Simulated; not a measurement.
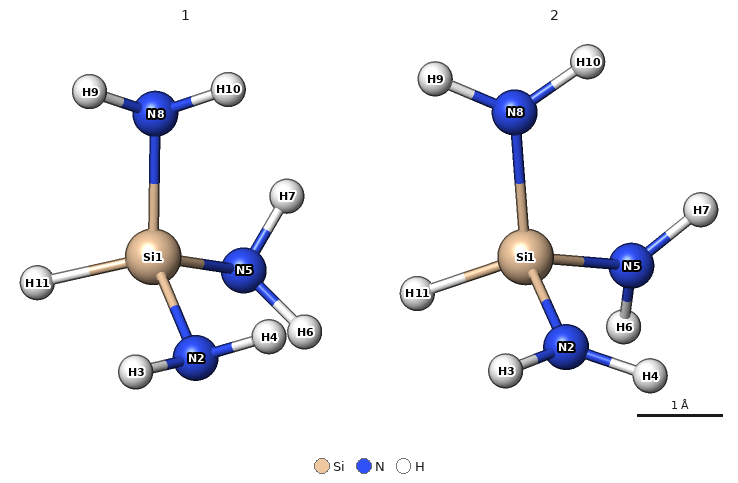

Two geometries of SiN₃H₇, drawn at one scale. One is the start of a relaxation, the other its converged end. Style: ball-and-stick. Shown from a free direction.

The calculation used RKS PBE0-D4/STO-3G. Settings: no spin polarisation; force threshold 0.02 eV/Å; at most 40 steps.

Q: Which geometry has the lower energy?

A: Structure 1 is the relaxed one. The run prepares the start of a later molecular dynamics calculation, from a guessed geometry. The largest move after the best rigid fit is that of H6, 0.98 Å. By element the largest moves are H 0.98 Å, N 0.32 Å, Si 0.10 Å. Near-neighbour distances that change, for instance: Si1–N5 1.820 → 1.753 Å, Si1–N2 1.820 → 1.759 Å, N2–H3 1.060 → 1.042 Å, Si1–H11 1.459 → 1.445 Å. Among the angles between lasting bonds that change: H9–N8–H10 120.0° → 105.2°, H6–N5–H7 120.0° → 106.3°, N2–Si1–N8 109.5° → 119.2°. After 13 accepted moves (15 points after the start) the energy has fallen by 25.1 kcal/mol. Largest force component: 2.1 eV/Å at the start, 0.01 eV/Å at the end. The line search rejected the trial steps at points 11, 12 of the run, counted from 0. The forces were under the threshold at step 13 (counted from 0), but the run went on from there. The run took 27 s on 1 thread of AMD EPYC 7B13 (Zen 3) (shared host), peak memory 0.12 GiB.

Limits of the set-up: STO-3G is a minimal basis, so the numbers are rough.
